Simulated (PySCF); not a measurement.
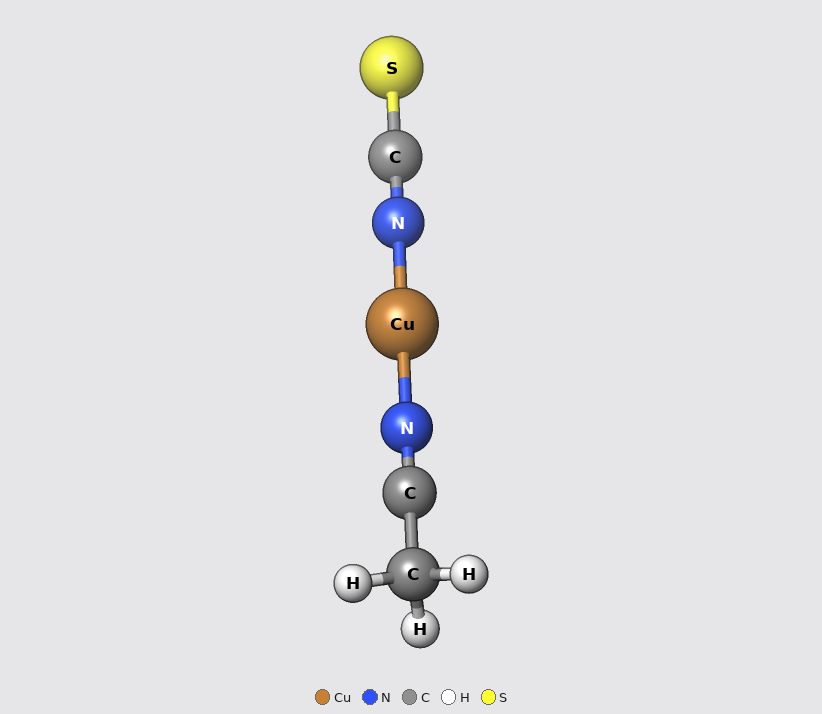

Figure drawn from computed geometries.

A ball-and-stick model of a molecule. Every bond is drawn as one stick, whatever its order.

Charge 0, singlet.

**Which formula does it have?**

C3H3CuN2S, 10 atoms: 3 carbon, 3 hydrogen, 1 copper, 2 nitrogen and 1 sulfur.

**How many bonds of each kind are drawn?**

3 C–H, 2 C–N, 2 Cu–N, 1 C–C, 1 C–S.

The PBE0-D3(BJ)/def2-SVP geometry optimisation behind this (10 atoms in its input) took 65 s (wall time) on one thread of Intel Xeon 6975P-C, with a peak memory of 0.51 GiB. The host was shared with other jobs, which can slow a run.
